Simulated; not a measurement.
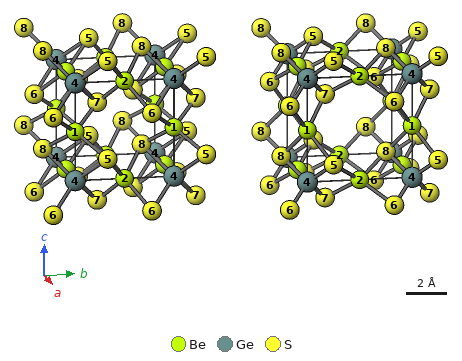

Two geometries of crystalline Be₃GeS₄ (built on the Li3VS4-215 type type), drawn at one scale. One is the start of a relaxation, the other its converged end. A ball-and-stick model of the cell of the calculation, seen slightly off an axis.

All numbers below come from DFT, PBEsol, plane waves, PAW. Set-up: plane-wave cutoff 420 eV; k-point mesh 4 × 4 × 4; occupations fermi dirac; smearing width 0.03 eV; no spin polarisation; cell and atoms relaxed; force threshold 0.01 eV/Å; at most 120 steps.

Which geometry has the lower energy?

The left one is the relaxed one. After 6 accepted moves (8 points after the start) the energy has fallen by 722 meV per atom. Largest force component: 4.7 eV/Å at the start, 0.0007 eV/Å at the end. The pressure goes from 20.76 to −0.02 GPa. The line search rejected the trial step at point 4 of the run, counted from 0. The SCF was repeated once at an unchanged geometry on a basis and grid sized afresh for the cell, which shifted the energy by 0.2 meV per atom at most. The largest moves relative to the cell, 0.58 Å, are those of S atoms. Ge and Be stay in place. The drawn cell changes as follows: a = b = c 5.344 → 5.038 Å (−5.7 %); the volume changes by −16.2 %. Some distances before and after: Ge–S 1.934 → 2.403 Å, Be–S 2.216 → 2.265 Å. Among the angles between lasting bonds that change: S–Be–S 90.9° → 120.0°, S–Be–S 119.5° → 104.5°, Be–S–Ge 79.8° → 65.2°. The space group stays P-43m (No. 215).

Timing: the PBEsol relaxation behind this (8 atoms in its input) needed 11 s on 4 threads of Arm Neoverse V1, with a peak memory of 0.43 GiB. Launch command: `dft run input.yaml --threads 4 --pin off --max-ram 4608MiB --backend cpu --events-out ev --progress --plain --runs-dir out`. The host was shared with other jobs. The program was a development build.
